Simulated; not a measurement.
# The potential across CO₂ on hBN, other site

CO₂ on hBN, other site between vacuum on both sides (r²SCAN-D4, 6 × 6 k-points in the plane). The curve is the electrostatic potential energy of an electron, averaged over planes parallel to the surface; zero is the valence edge.

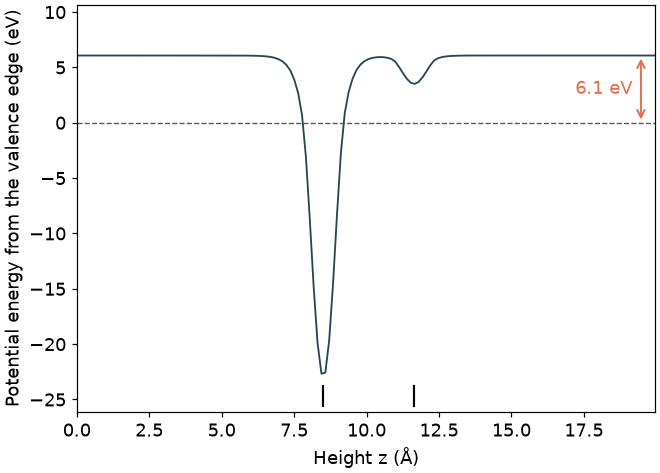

Away from the layers the potential is flat, and its height above the valence edge is the ionisation energy: 6.1 eV on both faces. The ticks at the foot mark the two atomic layers, 3.1 Å from the first to the last. Near the atoms the curve depends on how their cores are smoothed; only its flat parts count here.

Values given without a source come from calculations.

Measured cost: 8.7 min on 8 threads of Arm Neoverse N1, shared host (SCF and DOS, r2SCAN-D4, B16CN16O2, 35 atoms, k-mesh 6×6×1, cutoff 500 eV).
